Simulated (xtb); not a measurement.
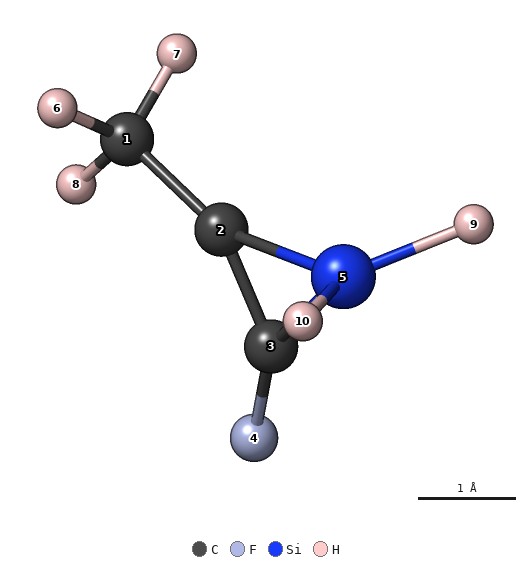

Figure 1. The structure as given in the input (ball-and-stick view, seen at a tilt; atoms are numbered from 1 in the order of the input). Bond lengths as drawn: C–C 1.34 to 1.48 Å, C–F 1.35 Å, C–H 1.09 Å, C–Si 1.86 to 1.88 Å and H–Si 1.46 Å.

Geometry relaxation of C3H5FSi (part 1 of 4)

C3H5FSi, computed with GFN-FF (xtb 6.7.1 later snapshot).

The geometry comes from this level: GFN2-xTB.

**The program's output**
```
* xtb version 6.7.1
   ID    Z sym.   atoms
    1    6 C      1-3
    2    9 F      4
    3   14 Si     5
    4    1 H      6-10

           -------------------------------------------------
          |                Calculation Setup                |
           -------------------------------------------------

          program call               : xtb start.xyz --opt tight --gfnff --input xtb.inp -P 1
          coordinate file            : start.xyz
          omp threads                :                     1

          ==================== Thresholds ====================
          CN  :   150.00000
          rep :   500.00000
          disp:  2500.00000
          HB1 :   250.00000
          HB2 :   450.00000

          Pauling EN used:
          Z : 1  EN :  2.20
          Z : 6  EN :  2.55
          Z : 9  EN :  3.98
          Z :14  EN :  1.90
          electric field strengths (au): 0.000

           -------------------------------------------------
          |           Force Field Initialization            |
           -------------------------------------------------

          distances ...
          ----------------------------------------
          generating topology and atomic info file ...
          pair mat ...
          computing topology distances matrix with Floyd-Warshall algo ...
          making topology EEQ charges ...
          #fragments for EEQ constrain: 1
          ----------------------------------------
          generating topology and atomic info file ...
          pair mat ...
          computing topology distances matrix with Floyd-Warshall algo ...
          making topology EEQ charges ...
          #fragments for EEQ constrain: 1
          rings ...
          # BATM   46
          # H in HB   2

  atom   neighbors  erfCN metchar sp-hybrid imet pi  qest     coordinates
    1  C       4    3.49   0.00         3    0    0  -0.056   -2.764329   -1.127581   -0.476400
    2  C       3    2.78   0.00         2    0    1  -0.016   -0.157868   -0.179845   -0.096584
    3  C       3    2.78   0.00         2    0    1   0.086    2.210243   -0.771084   -0.748483
    4  F       1    0.98   0.00         0    0    1  -0.315    3.291355   -2.630121   -2.118175
    5  Si      4    3.46   0.03         3    0    0   0.096    2.201418    2.133501    1.222294
    6  H       1    0.97   0.00         0    0    0   0.053   -3.724782   -1.321353    1.334657
    7  H       1    0.97   0.00         0    0    0   0.053   -3.837278    0.212103   -1.617133
    8  H       1    0.97   0.00         0    0    0   0.053   -2.746112   -2.950448   -1.433319
    9  H       1    0.96   0.01         0    0    0   0.023    2.564699    4.605508    0.070543
   10  H       1    0.96   0.01         0    0    0   0.023    2.962656    2.029301    3.862600

          #atoms :   10
          #bonds :   10
          #angl  :   18
          #tors  :   21
          #nmol  :   1
          #optfrag :   1
           -------------------------------------------------
          |                   G F N - F F                   |
          |          A general generic force-field          |
          |                  Version 1.0.3                  |
           -------------------------------------------------
          Number of HB bonds (bound hydrogen)     10
          Number of HB bonds (unbound hydrogen)   2
          Number of XB bonds                      0

 E+G (total)                   0 d,  0 h,  0 min,  0.000 sec
 distance/D3 list               ...        0 min,  0.000 sec (  0.859%)
 non bonded repulsion           ...        0 min,  0.000 sec (  5.798%)
 dCN                            ...        0 min,  0.000 sec (  3.166%)
 EEQ energy and q               ...        0 min,  0.000 sec ( 14.172%)
 D3                             ...        0 min,  0.000 sec (  8.316%)
 EEQ gradient                   ...        0 min,  0.000 sec (  2.277%)
 bonds                          ...        0 min,  0.000 sec ( 19.258%)
 bend and torsion               ...        0 min,  0.000 sec ( 15.537%)
 bonded ATM                     ...        0 min,  0.000 sec (  3.818%)
 HB/XB (incl list setup)        ...        0 min,  0.000 sec ( 18.755%)

         :::::::::::::::::::::::::::::::::::::::::::::::::::::
         ::                     SUMMARY                     ::
         :::::::::::::::::::::::::::::::::::::::::::::::::::::
         :: total energy              -1.531509924699 Eh    ::
         :: gradient norm              0.049903027104 Eh/a0 ::
         ::.................................................::
         :: bond energy               -1.621883474477 Eh    ::
         :: angle energy               0.059255863025 Eh    ::
         :: torsion energy             0.002113748451 Eh    ::
         :: repulsion energy           0.059178328914 Eh    ::
         :: electrostat energy        -0.025783043136 Eh    ::
         :: dispersion energy         -0.004303119668 Eh    ::
         :: HB energy                  0.000000000000 Eh    ::
         :: XB energy                  0.000000000000 Eh    ::
         :: bonded atm energy         -0.000088227808 Eh    ::
         :: external energy            0.000000000000 Eh    ::
         :: add. restraining           0.000000000000 Eh    ::
         :: total charge               0.000000000000 e     ::
         :::::::::::::::::::::::::::::::::::::::::::::::::::::

      -----------------------------------------------------------
     |                   =====================                   |
     |                        A N C O P T                        |
     |                   =====================                   |
     |               Approximate Normal Coordinate               |
     |                Rational Function Optimizer                |
      -----------------------------------------------------------

          ...................................................
          :                      SETUP                      :
          :.................................................:
          :   optimization level             tight          :
          :   max. optcycles                   200          :
          :   ANC micro-cycles                  20          :
          :   degrees of freedom                24          :
          :.................................................:
          :   RF solver                   davidson          :
          :   write xtbopt.log                true          :
          :   linear?                        false          :
          :   energy convergence         0.1000000E-05 Eh   :
          :   grad. convergence          0.8000000E-03 Eh/α :
          :   maximum RF displ.          1.0000000          :
          :   Hlow (freq-cutoff)         0.1000000E-01      :
          :   Hmax (freq-cutoff)         5.0000000          :
          :   S6 in model hess.         20.0000000          :
          ...................................................

generating ANC from exact Hessian ...
Using GFN-FF Lindh-Hessian
 Shifting diagonal of input Hessian by    5.9677181170858509E-003
 Lowest  eigenvalues of input Hessian
    0.000000    0.000000    0.000000    0.000000    0.000000    0.000000
    0.010000    0.014294    0.017576    0.057127    0.067132    0.074457
    0.117387    0.131854    0.171467    0.262295    0.264052    0.296633
 Highest eigenvalues
    1.307267    1.523757    2.036924    2.422422    4.123738    7.607179

........................................................................
.............................. CYCLE    1 ..............................
........................................................................
     iter. time                 ...        0 min,  0.000 sec
 * total energy  :    -1.5315099 Eh     change        0.0000000E+00 Eh
   gradient norm :     0.0499030 Eh/α   predicted     0.0000000E+00 (   0.00%)
   displ. norm   :     0.1719007 α      lambda       -0.4060341E-02
   maximum displ.:     0.1519074 α      in ANC's #6, #9, #8, ...

........................................................................
.............................. CYCLE    2 ..............................
........................................................................
     iter. time                 ...        0 min,  0.000 sec
 * total energy  :    -1.5346094 Eh     change       -0.3099458E-02 Eh
   gradient norm :     0.0171175 Eh/α   predicted    -0.2090158E-02 ( -32.56%)
   displ. norm   :     0.2713338 α      lambda       -0.3047278E-02
   maximum displ.:     0.2431954 α      in ANC's #6, #9, #3, ...

........................................................................
.............................. CYCLE    3 ..............................
........................................................................
     iter. time                 ...        0 min,  0.000 sec
 * total energy  :    -1.5364711 Eh     change       -0.1861760E-02 Eh
   gradient norm :     0.0219980 Eh/α   predicted    -0.1635804E-02 ( -12.14%)
   displ. norm   :     0.1866568 α      lambda       -0.9052781E-03
   maximum displ.:     0.1354010 α      in ANC's #6, #3, #9, ...

........................................................................
.............................. CYCLE    4 ..............................
........................................................................
     iter. time                 ...        0 min,  0.000 sec
 * total energy  :    -1.5372447 Eh     change       -0.7735102E-03 Eh
   gradient norm :     0.0217568 Eh/α   predicted    -0.4684109E-03 ( -39.44%)
   displ. norm   :     0.5737989 α      lambda       -0.2537903E-02
   maximum displ.:     0.4599250 α      in ANC's #3, #6, #14, ...

........................................................................
.............................. CYCLE    5 ..............................
........................................................................
     iter. time                 ...        0 min,  0.000 sec
 * total energy  :    -1.5386256 Eh     change       -0.1380923E-02 Eh
   gradient norm :     0.0314665 Eh/α   predicted    -0.1686749E-02 (  22.15%)
   displ. norm   :     0.0752613 α      lambda       -0.1912557E-02
   maximum displ.:     0.0450193 α      in ANC's #12, #9, #3, ...

........................................................................
.............................. CYCLE    6 ..............................
........................................................................
     iter. time                 ...        0 min,  0.000 sec
 * total energy  :    -1.5401490 Eh     change       -0.1523418E-02 Eh
   gradient norm :     0.0220344 Eh/α   predicted    -0.9616966E-03 ( -36.87%)
   displ. norm   :     0.5352318 α      lambda       -0.4935332E-02
   maximum displ.:     0.4548793 α      in ANC's #3, #12, #6, ...

........................................................................
.............................. CYCLE    7 ..............................
........................................................................
     iter. time                 ...        0 min,  0.000 sec
 * total energy  :    -1.5442714 Eh     change       -0.4122456E-02 Eh
   gradient norm :     0.0368591 Eh/α   predicted    -0.3174589E-02 ( -22.99%)
   displ. norm   :     0.5673773 α      lambda       -0.6365917E-02
   maximum displ.:     0.4232103 α      in ANC's #3, #12, #9, ...

........................................................................
.............................. CYCLE    8 ..............................
........................................................................
     iter. time                 ...        0 min,  0.000 sec
 * total energy  :    -1.5484180 Eh     change       -0.4146596E-02 Eh
   gradient norm :     0.0289582 Eh/α   predicted    -0.4207605E-02 (   1.47%)
   displ. norm   :     0.1908478 α      lambda       -0.1773586E-02
   maximum displ.:     0.1275405 α      in ANC's #6, #9, #12, ...

........................................................................
.............................. CYCLE    9 ..............................
........................................................................
     iter. time                 ...        0 min,  0.000 sec
 * total energy  :    -1.5484611 Eh     change       -0.4309449E-04 Eh
   gradient norm :     0.0213906 Eh/α   predicted    -0.9190940E-03 (2032.74%)
   displ. norm   :     0.2297271 α      lambda       -0.1839416E-02
   maximum displ.:     0.2060813 α      in ANC's #3, #6, #12, ...

........................................................................
.............................. CYCLE   10 ..............................
........................................................................
     iter. time                 ...        0 min,  0.000 sec
 * total energy  :    -1.5489776 Eh     change       -0.5164554E-03 Eh
   gradient norm :     0.0093989 Eh/α   predicted    -0.9682511E-03 (  87.48%)
   displ. norm   :     0.1672128 α      lambda       -0.5574571E-03
   maximum displ.:     0.1263673 α      in ANC's #3, #12, #9, ...
```

The xtb run behind this (10 atoms in its input) took 0.02 s (wall time) on one thread of Arm Neoverse V1. Launch command: `xtb start.xyz --opt tight --gfnff --input xtb.inp -P 1 | tee start.out`. The host was shared with other jobs, which can slow a run.
